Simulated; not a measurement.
# Electrostatic potential of five layers of 1T-MgF₂

Five layers of 1T-MgF₂ between vacuum on both sides (LDA, 18 × 18 k-points in the plane). The curve is the electrostatic potential energy of an electron, averaged over planes parallel to the surface; zero is the valence edge.

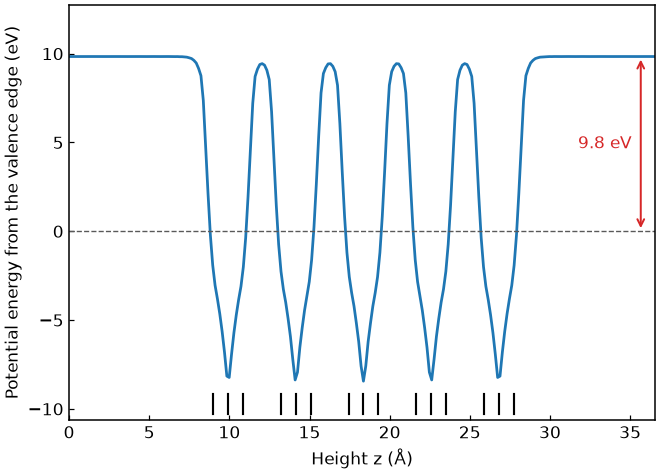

Away from the layers the potential is flat, and its height above the valence edge is the ionisation energy: 9.8 eV on both faces. The ticks at the foot mark the 15 atomic layers, 18.7 Å from the first to the last. Near the atoms the curve depends on how their cores are smoothed; only its flat parts count here. LDA puts the valence edge too high as a rule, so measured ionisation energies tend to be larger. Whether such a sheet can be made isn't tested here.

Values given without a source come from calculations.

Measured cost: 67 s on 4 threads of Arm Neoverse V1, shared host (SCF, bands and DOS, LDA, MgF2, 15 atoms, k-mesh 18×18×1, cutoff 420 eV).
